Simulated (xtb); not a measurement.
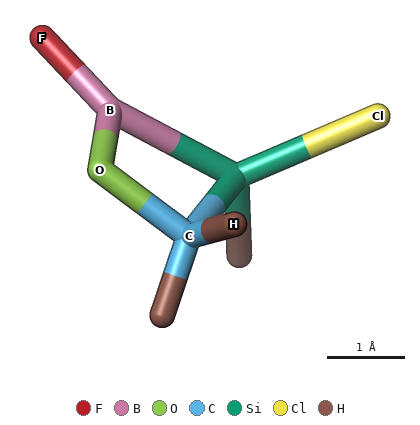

*The starting structure (stick view, seen at a tilt).*

Molecular dynamics, with input and output: CH3BClFOSi

CH3BClFOSi, computed with GFN2-xTB (xtb 6.7.1).

The geometry was optimised with GFN2-xTB.

## The input (struc.tmol)
```
$coord
      4.595095839163      0.514818088132      2.284508809321  f
      2.403032431858      0.167259659291      1.132116024002  b
      2.102093546511     -1.657535475693     -0.604787948925  o
     -0.515857437500     -1.386718824773     -1.381106338183  c
     -1.150295189321      1.352892727142      0.997000606091  si
     -2.287041042328      4.556205275518     -0.727355585368  cl
     -1.465388123341     -3.189139602441     -1.081339083033  h
     -0.548889850159     -0.956239213583     -3.396291380222  h
     -3.132769072143      0.598495160930      2.777254896318  h
$end
```

## File input.inp
```
$chrg 0
$spin 0
$md
   temp=300
   time=0.2
   step=2
   dump=20
   hmass=1
   shake=0
   nvt=false
$end
```

Hardware: 1 thread of Intel Xeon @ 2.70GHz, 189 GiB of memory available, shared host.

Launch command:
```bash
xtb struc.tmol --gfn2 --input input.inp --md > run.log 2> xtb.err
```

## The program's output
```
* xtb version 6.7.1
   ID    Z sym.   atoms
    1    9 f      1
    2    5 b      2
    3    8 o      3
    4    6 c      4
    5   14 si     5
    6   17 cl     6
    7    1 h      7-9

           -------------------------------------------------
          |                Calculation Setup                |
           -------------------------------------------------

          program call               : xtb struc.tmol --gfn2 --input input.inp --md
          coordinate file            : struc.tmol
          omp threads                :                     1

           -------------------------------------------------
          |                 G F N 2 - x T B                 |
           -------------------------------------------------

      * Hamiltonian:
        H0-scaling (s, p, d)           1.850000    2.230000    2.230000
        zeta-weighting                 0.500000
      * Dispersion:
        s8                             2.700000
        a1                             0.520000
        a2                             5.000000
        s9                             5.000000
      * Repulsion:
        kExp                           1.500000    1.000000
        rExp                           1.000000
      * Coulomb:
        alpha                          2.000000
        third order                    shell-resolved
        anisotropic                    true
        a3                             3.000000
        a5                             4.000000
        cn-shift                       1.200000
        cn-exp                         4.000000
        max-rad                        5.000000

          ...................................................
          :                      SETUP                      :
          :.................................................:
          :  # basis functions                  39          :
          :  # atomic orbitals                  37          :
          :  # shells                           17          :
          :  # electrons                        34          :
          :  max. iterations                   250          :
          :  Hamiltonian                  GFN2-xTB          :
          :  restarted?                      false          :
          :  GBSA solvation                  false          :
          :  PC potential                    false          :
          :  electronic temp.          300.0000000     K    :
          :  accuracy                    1.0000000          :
          :  -> integral cutoff          0.2500000E+02      :
          :  -> integral neglect         0.1000000E-07      :
          :  -> SCF convergence          0.1000000E-05 Eh   :
          :  -> wf. convergence          0.1000000E-03 e    :
          :  Broyden damping             0.4000000          :
          :  net charge                          0          :
          :  unpaired electrons                  0          :
          ...................................................

 iter      E             dE          RMSdq      gap      omega  full diag
   1    -20.0106384 -0.200106E+02  0.994E+00    4.03       0.0  T
   2    -20.1475598 -0.136921E+00  0.546E+00    3.53       1.0  T
   3    -20.1542105 -0.665066E-02  0.309E+00    3.95       1.0  T
   4    -20.1610690 -0.685853E-02  0.154E+00    3.96       1.0  T
   5    -20.1701495 -0.908050E-02  0.765E-01    4.00       1.0  T
   6    -20.1703356 -0.186152E-03  0.445E-01    4.02       1.0  T
   7    -20.1708494 -0.513811E-03  0.127E-01    4.00       1.0  T
   8    -20.1708918 -0.423607E-04  0.782E-02    3.99       1.0  T
   9    -20.1709100 -0.182271E-04  0.413E-02    4.00       1.0  T
  10    -20.1709157 -0.568635E-05  0.257E-02    4.00       1.3  T
  11    -20.1709165 -0.747854E-06  0.139E-02    4.00       2.4  T
  12    -20.1709168 -0.370045E-06  0.135E-02    4.00       2.5  T
  13    -20.1709176 -0.719466E-06  0.226E-03    4.00      14.8  T
  14    -20.1709176 -0.789519E-08  0.116E-03    4.00      28.6  T
  15    -20.1709176 -0.448382E-08  0.608E-04    4.00      54.8  T
  16    -20.1709176 -0.788425E-09  0.251E-04    4.00     132.9  T

   *** convergence criteria satisfied after 16 iterations ***

         #    Occupation            Energy/Eh            Energy/eV
      -------------------------------------------------------------
         1        2.0000           -1.0701178             -29.1194
       ...           ...                  ...                  ...
        11        2.0000           -0.5074565             -13.8086
        12        2.0000           -0.4751820             -12.9304
        13        2.0000           -0.4594764             -12.5030
        14        2.0000           -0.4550694             -12.3831
        15        2.0000           -0.4544428             -12.3660
        16        2.0000           -0.4165045             -11.3337
        17        2.0000           -0.4014421             -10.9238 (HOMO)
        18                         -0.2544341              -6.9235 (LUMO)
        19                         -0.2260995              -6.1525
        20                         -0.1765368              -4.8038
        21                         -0.1333624              -3.6290
        22                         -0.0931462              -2.5346
       ...                                ...                  ...
        37                          0.8073139              21.9681
      -------------------------------------------------------------
                  HL-Gap            0.1470080 Eh            4.0003 eV
             Fermi-level           -0.3279381 Eh           -8.9237 eV

 SCC (total)                   0 d,  0 h,  0 min,  0.014 sec
 SCC setup                      ...        0 min,  0.000 sec (  0.913%)
 Dispersion                     ...        0 min,  0.000 sec (  0.374%)
 classical contributions        ...        0 min,  0.000 sec (  0.138%)
 integral evaluation            ...        0 min,  0.002 sec ( 13.873%)
 iterations                     ...        0 min,  0.009 sec ( 61.074%)
 molecular gradient             ...        0 min,  0.003 sec ( 22.570%)
 printout                       ...        0 min,  0.000 sec (  0.949%)

         :::::::::::::::::::::::::::::::::::::::::::::::::::::
         ::                     SUMMARY                     ::
         :::::::::::::::::::::::::::::::::::::::::::::::::::::
         :: total energy             -20.070212362375 Eh    ::
         :: gradient norm              0.000070788861 Eh/a0 ::
         :: HOMO-LUMO gap              4.000291880994 eV    ::
         ::.................................................::
         :: SCC energy               -20.170910634456 Eh    ::
         :: -> isotropic ES            0.069930608843 Eh    ::
         :: -> anisotropic ES         -0.002540982449 Eh    ::
         :: -> anisotropic XC         -0.003771342752 Eh    ::
         :: -> dispersion             -0.005754483932 Eh    ::
         :: repulsion energy           0.100698272081 Eh    ::
         :: add. restraining           0.000000000000 Eh    ::
         :: total charge              -0.000000000000 e     ::
         :::::::::::::::::::::::::::::::::::::::::::::::::::::

           -------------------------------------------------
          |                Property Printout                |
           -------------------------------------------------

    * Orbital Energies and Occupations

         #    Occupation            Energy/Eh            Energy/eV
      -------------------------------------------------------------
         1        2.0000           -1.0701178             -29.1194
       ...           ...                  ...                  ...
         5        2.0000           -0.6243005             -16.9881
         6        2.0000           -0.5575454             -15.1716
         7        2.0000           -0.5558230             -15.1247
         8        2.0000           -0.5475580             -14.8998
         9        2.0000           -0.5407407             -14.7143
        10        2.0000           -0.5201466             -14.1539
        11        2.0000           -0.5074565             -13.8086
        12        2.0000           -0.4751820             -12.9304
        13        2.0000           -0.4594764             -12.5030
        14        2.0000           -0.4550694             -12.3831
        15        2.0000           -0.4544428             -12.3660
        16        2.0000           -0.4165045             -11.3337
        17        2.0000           -0.4014421             -10.9238 (HOMO)
        18                         -0.2544341              -6.9235 (LUMO)
        19                         -0.2260995              -6.1525
        20                         -0.1765368              -4.8038
        21                         -0.1333624              -3.6290
        22                         -0.0931462              -2.5346
        23                         -0.0764494              -2.0803
        24                         -0.0178861              -0.4867
        25                          0.0061070               0.1662
        26                          0.0061630               0.1677
        27                          0.0155022               0.4218
        28                          0.0198495               0.5401
       ...                                ...                  ...
        37                          0.8073139              21.9681
      -------------------------------------------------------------
                  HL-Gap            0.1470080 Eh            4.0003 eV
             Fermi-level           -0.3279381 Eh           -8.9237 eV

     #   Z          covCN         q      C6AA      α(0)
     1   9 f        0.722    -0.270    11.990     4.089
     2   5 b        2.610     0.410    16.049     6.789
     3   8 o        1.711    -0.346    19.811     6.010
     4   6 c        3.727    -0.061    21.768     6.661
     5  14 si       3.598     0.445    99.506    19.161
     6  17 cl       0.804    -0.201   105.366    15.703
     7   1 h        0.925     0.035     2.522     2.484
     8   1 h        0.924     0.039     2.464     2.455
     9   1 h        0.918    -0.051     4.114     3.172

 Mol. C6AA /au·bohr⁶  :       1727.399337
 Mol. C8AA /au·bohr⁸  :      62832.595830
 Mol. α(0) /au        :         66.522856

Wiberg/Mayer (AO) data.
largest (>0.10) Wiberg bond orders for each atom

 ---------------------------------------------------------------------------
     #   Z sym  total        # sym  WBO       # sym  WBO       # sym  WBO
 ---------------------------------------------------------------------------
     1   9 f    1.160 --     2 b    1.065
     2   5 b    3.354 --     3 o    1.328     1 f    1.065     5 si   0.819
     3   8 o    2.319 --     2 b    1.328     4 c    0.957
     4   6 c    3.868 --     7 h    0.986     8 h    0.982     3 o    0.957
                             5 si   0.843
     5  14 si   3.675 --     6 cl   1.153     9 h    0.874     4 c    0.843
                             2 b    0.819
     6  17 cl   1.282 --     5 si   1.153
     7   1 h    0.999 --     4 c    0.986
     8   1 h    0.998 --     4 c    0.982
     9   1 h    0.997 --     5 si   0.874
 ---------------------------------------------------------------------------

Topologies differ in total number of bonds
Writing topology from bond orders to xtbtopo.mol

molecular dipole:
                 x           y           z       tot (Debye)
 q only:       -0.915       0.095       0.419
   full:       -0.658      -0.279       0.147       1.855
molecular quadrupole (traceless):
                xx          xy          yy          xz          yz          zz
 q only:       -3.346       3.551      -0.894      -2.392       1.086       4.240
  q+dip:       -4.022       4.340      -1.012      -3.762       0.342       5.034
   full:       -4.240       4.107      -0.761      -3.408       0.442       5.002

           -------------------------------------------------
          | TOTAL ENERGY              -20.070212362375 Eh   |
          | GRADIENT NORM               0.000070788861 Eh/α |
          | HOMO-LUMO GAP               4.000291880994 eV   |
           -------------------------------------------------
           -------------------------------------------------
          |               Molecular Dynamics                |
           -------------------------------------------------
 trajectories on xtb.trj or xtb.trj.<n>

 MD time /ps        :    0.20
 dt /fs             :    2.00
 SCC accuracy       :    2.00
 temperature /K     :  300.00
 max steps          :   100
 block length (av.) :  2500
 dumpstep(trj) /fs  :   20.00    10
 dumpstep(coords)/fs: 1000.00   500
 H atoms mass (amu) :     1
 # deg. of freedom  :    27
 SHAKE off
         time (ps)    <Epot>      Ekin   <T>   T     Etot       error
      0    0.00      0.00000   0.0513    0.    0.   -20.01891    0.0000
 average properties
 Epot               :  -19.851674848511674
 Epot (accurate SCC):  -20.050802322804469
 Ekin               :   1.7902692855159025E-002
 Etot               :  -19.833772155656515
 T                  :   418.75767473375038
 normal exit of md()

------------------------------------------------------------------------
------------------------------------------------------------------------
 total:
 *  cpu-time:     0 d,  0 h,  0 min,  0.948 sec
 * ratio c/w:     1.000 speedup
 SCF:
 *  cpu-time:     0 d,  0 h,  0 min,  0.014 sec
 * ratio c/w:     1.000 speedup
 MD:
 *  cpu-time:     0 d,  0 h,  0 min,  0.918 sec
 * ratio c/w:     0.999 speedup
```

## Trajectory as extended XYZ (Å, eV, eV/Å), 10 frames, from step=0 to step=9
```
9
Properties=species:S:1:pos:R:3 step=0 time_fs=0.0 energy=-546.13830
F     2.4316    0.2724    1.2089
B     1.2716    0.0885    0.5991
O     1.1124   -0.8771   -0.3200
C    -0.2730   -0.7338   -0.7308
Si   -0.6087    0.7159    0.5276
Cl   -1.2103    2.4110   -0.3849
H    -0.7754   -1.6876   -0.5722
H    -0.2905   -0.5060   -1.7972
H    -1.6578    0.3167    1.4697
9
Properties=species:S:1:pos:R:3 step=1 time_fs=20.0 energy=-545.54968
F     2.4624    0.2404    1.2061
B     1.3242    0.0200    0.5524
O     1.1538   -1.0310   -0.2615
C    -0.1669   -0.6608   -0.7529
Si   -0.6228    0.7706    0.5340
Cl   -1.2853    2.4493   -0.3823
H    -0.8647   -1.5903   -0.9002
H    -0.1037   -0.2115   -1.8288
H    -1.9173    0.1936    1.0962
9
Properties=species:S:1:pos:R:3 step=2 time_fs=40.0 energy=-545.32610
F     2.5065    0.2133    1.1839
B     1.2709    0.0001    0.7321
O     1.0522   -0.9560   -0.1714
C    -0.1490   -0.6553   -0.8820
Si   -0.5374    0.7167    0.4710
Cl   -1.3413    2.4777   -0.3805
H    -0.8747   -1.6399   -0.9619
H     0.0656   -0.4979   -2.0378
H    -1.3405    0.4993    1.6610
9
Properties=species:S:1:pos:R:3 step=3 time_fs=60.0 energy=-545.56271
F     2.4982    0.1615    1.2169
B     1.3041    0.0589    0.6453
O     1.0851   -0.9973   -0.1469
C    -0.1978   -0.6306   -0.7617
Si   -0.5183    0.8063    0.3839
Cl   -1.3549    2.4317   -0.3450
H    -0.8320   -1.6335   -1.0123
H     0.0090   -0.3256   -1.8787
H    -1.5220    0.1490    1.2163
9
Properties=species:S:1:pos:R:3 step=4 time_fs=80.0 energy=-545.73372
F     2.4615    0.1433    1.2837
B     1.3956    0.0912    0.5123
O     1.0899   -1.0298   -0.1861
C    -0.1430   -0.7019   -0.8124
Si   -0.5075    0.8313    0.4194
Cl   -1.3846    2.4537   -0.3460
H    -0.8681   -1.5647   -0.6209
H    -0.0816   -0.7340   -1.9169
H    -1.6724    0.3748    1.3039
9
Properties=species:S:1:pos:R:3 step=5 time_fs=100.0 energy=-545.50614
F     2.4290    0.1516    1.3196
B     1.3388    0.0434    0.6073
O     1.1529   -0.9576   -0.2949
C    -0.2455   -0.8090   -0.7496
Si   -0.4431    0.7523    0.4139
Cl   -1.4140    2.5252   -0.3782
H    -0.7464   -1.6909   -0.6685
H    -0.1987   -0.4851   -1.7426
H    -0.9920    0.4279    1.7524
9
Properties=species:S:1:pos:R:3 step=6 time_fs=120.0 energy=-545.47566
F     2.4304    0.1420    1.3427
B     1.3823    0.0330    0.5146
O     1.1812   -0.9485   -0.3663
C    -0.2359   -0.7744   -0.6954
Si   -0.5117    0.8182    0.4386
Cl   -1.3712    2.4672   -0.3654
H    -0.6775   -1.5376   -0.2679
H    -0.2553   -0.7210   -1.7019
H    -1.6555    0.4505    1.2191
9
Properties=species:S:1:pos:R:3 step=7 time_fs=140.0 energy=-545.88793
F     2.4261    0.1159    1.2914
B     1.3175    0.1315    0.5364
O     1.1592   -0.8474   -0.3448
C    -0.2320   -0.7617   -0.7097
Si   -0.5634    0.8074    0.4657
Cl   -1.3001    2.4200   -0.3759
H    -0.6516   -1.6565   -0.2018
H    -0.2980   -0.7497   -1.7767
H    -1.6210    0.2339    1.4046
9
Properties=species:S:1:pos:R:3 step=8 time_fs=160.0 energy=-545.50263
F     2.4356    0.1607    1.2418
B     1.2771    0.1635    0.6422
O     1.1312   -0.7600   -0.3435
C    -0.2856   -0.7362   -0.7181
Si   -0.5891    0.6723    0.5223
Cl   -1.2456    2.4317   -0.4218
H    -0.7425   -1.8496   -0.6949
H    -0.4000   -0.2992   -1.7889
H    -1.2884    0.4576    1.8243
9
Properties=species:S:1:pos:R:3 step=9 time_fs=180.0 energy=-545.43375
F     2.4694    0.2668    1.2331
B     1.3244    0.0587    0.5871
O     1.1069   -0.8196   -0.4132
C    -0.2514   -0.6171   -0.7799
Si   -0.6975    0.7090    0.6494
Cl   -1.1729    2.3669   -0.4286
H    -0.8993   -1.6564   -0.6394
H    -0.2938   -0.4988   -1.9690
H    -1.9487    0.3729    1.2410
```

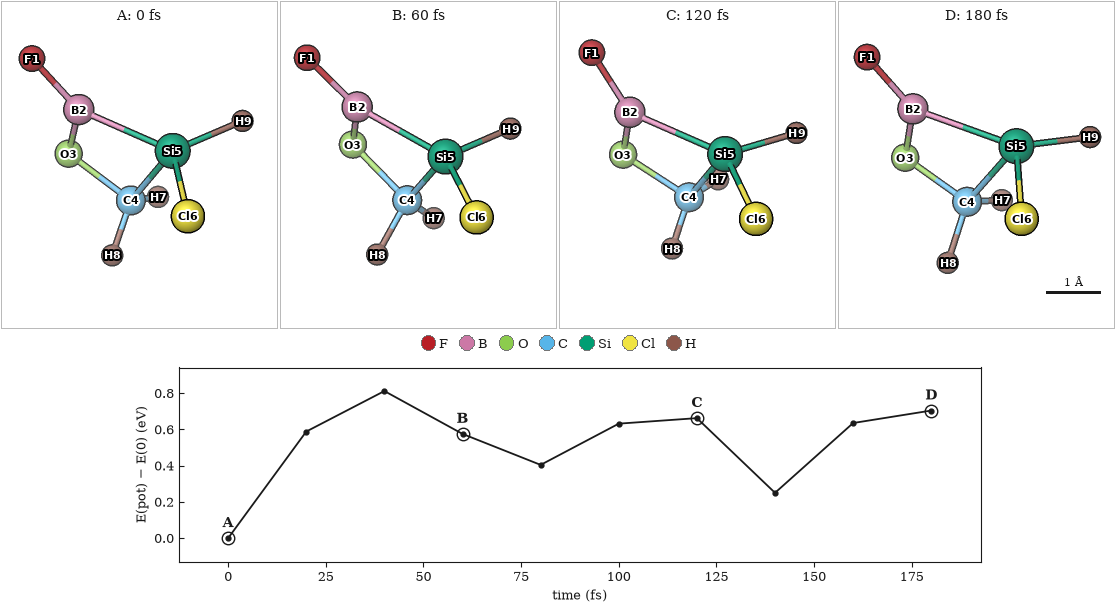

*Frames of the molecular dynamics (ball-and-stick, seen at a tilt) above the curves, on which the letters mark them.*

The trajectory kept here has 10 frames over 180 fs. The potential energy ends 0.705 eV above its first value. After an unweighted best fit of the last frame on the first, the root-mean-square displacement is 0.14 Å, and H9 has moved furthest (0.24 Å).

## Results in brief

- outcome: finished
- trajectory: 10 frames kept, 180 fs
- electrons treated: 34
- potential energy (first step): −20.070212 hartree
- dispersion energy (first step): −0.005754 hartree
- basis functions (first step): 39
- wall time: 0.98 s
- peak memory: 0.072 GiB

## Notes

Settings chosen away from the usual ones: method = gfn2-xtb; task = md; geo = {"prev": "A"}; x = {"md_temperature": 300, "md_time": 0.2, "time_step": 2, "md_dump": 20, "hydrogen_mass": 1, "shake": 0, "nvt": "false"}. These settings are looser than, or depart from, a standard set-up, so the numbers are not reference values for this system. So short a trajectory is not equilibrated.
